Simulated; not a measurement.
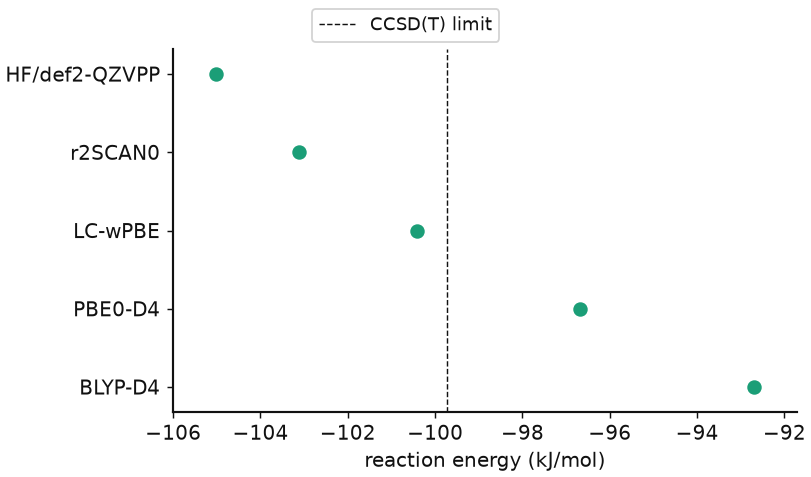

Electronic reaction energy of CH₄BGaO ([GaH2][CH]1BO1) + SiH₄O₄ (O[Si](O)(O)O) → GaSiH₅O₄ (O[Si](O)(O)[O][GaH2]) + CH₃BO (B1CO1) (SMILES in brackets) at several levels (functionals in def2-TZVPP unless a basis is named), isolated molecules at PBE0-D4 triple-zeta geometries, minima by their frequencies, no zero-point or thermal terms. The line is frozen-core CCSD(T) at the basis limit (MP2 extrapolated from triple and quadruple zeta, plus CCSD(T) less MP2 in a smaller set). No dispersion term is added to r2SCAN0 and LC-wPBE. The limit lies 5.5 kJ/mol from CCSD(T)/def2-TZVPP, so the line itself is uncertain by a part of that.

What range do the values span, the line included?

From −105.0 kJ/mol (HF/def2-QZVPP) to −92.7 kJ/mol (BLYP-D4).

What do zero-point energy and temperature add?

Zero-point change 5.2 kJ/mol; at 298.15 K and 1 bar the CCSD(T) limit plus thermal terms gives an enthalpy of reaction of −96.1 and a free energy of −91.8 kJ/mol (harmonic PBE0-D4 modes, ideal gas).

Known limits of this run: no scalar relativity up to krypton; outer-core shells are correlated without core-valence functions, which makes the correlated values less sure; one conformer of each flexible molecule.
